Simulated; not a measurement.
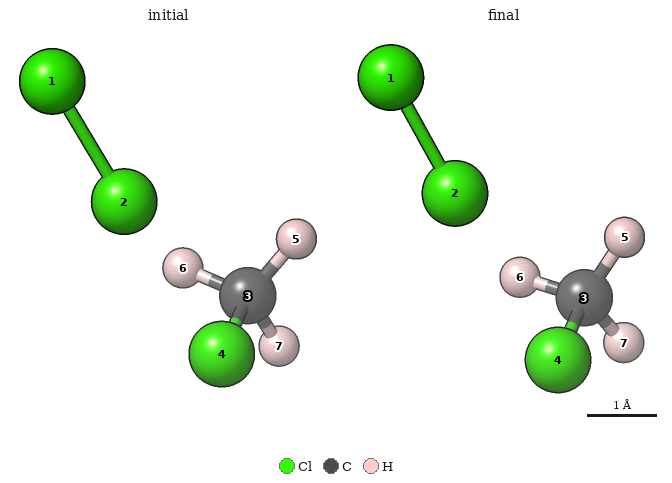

The structure of CH₃Cl₃ before (left) and after (right) a relaxation, at one scale.

The picture is a ball-and-stick view, seen from a free direction.

Level of theory: RKS PBE0-D4/def2-TZVP.

The input:
```yaml
crystal:
  periodic: [false, false, false]
  atoms:
    - {symbol: Cl, position_ang: [0.413405, -0.074628, -3.931332]}
    - {symbol: Cl, position_ang: [-0.498592, 0.053677, -2.037200]}
    - {symbol: C, position_ang: [0.156129, -0.011356, 1.252042]}
    - {symbol: Cl, position_ang: [-1.494040, 0.175834, 0.567366]}
    - {symbol: H, position_ang: [0.731488, 0.906002, 1.035009]}
    - {symbol: H, position_ang: [0.631857, -0.884840, 0.772164]}
    - {symbol: H, position_ang: [0.059852, -0.164689, 2.341951]}
basis:
  gaussian: {orbitals: def2-TZVP}
hamiltonian: {xc: pbe0, dispersion: d4}
relax: {f_tol: 0.005, max_steps: 200}
```

Launched with:
```bash
dft run in.yaml --threads 4 --pin off --events-out ev --progress --plain --max-ram 9574MiB
```

What changed between the two?

Answer. After 15 geometry steps the energy has fallen by 11.7 kJ/mol. Largest force component: 1.4 eV/Å at the start, 0.0036 eV/Å at the end. The forces were under the threshold at step 5 (counted from 0), but the run went on from there. The largest moves after the best rigid fit, 0.16 Å, are those of Cl2 and H6. Largest moves by element: Cl 0.16 Å, H 0.16 Å, C 0.04 Å. Among the contacts that change: Cl2–Cl4 2.791 → 3.047 Å, Cl1–Cl2 2.106 → 1.996 Å, C3–Cl4 1.796 → 1.776 Å, C3–H5 1.104 → 1.087 Å. Cost: 35 s on 4 threads of Arm Neoverse V1, with other jobs on the host.

Limits of the set-up: the start holds two separate molecules, 2.8 Å apart at their closest, whose relative position is a soft coordinate.
